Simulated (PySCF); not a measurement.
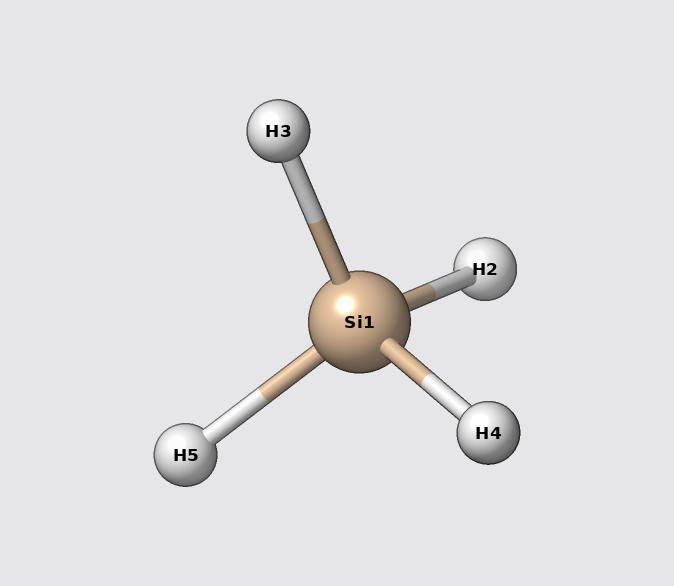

Atoms carry their numbers in the input. The geometry was computed by an optimisation with PBE0-D3(BJ)/def2-SVP. No frequency run is at hand to confirm it as a minimum.

### How are the neighbours of atom 1 arranged?

Si1 has 4 neighbours (H2 at 1.49, H3 at 1.49, H4 at 1.49, H5 at 1.49 Å); the arrangement is tetrahedral.

The PBE0-D3(BJ)/def2-SVP geometry optimisation behind this (5 atoms in its input) took 1.6 s on one thread of Arm Neoverse V1, with a peak memory of 0.22 GiB. The host was shared, so the time is rough.
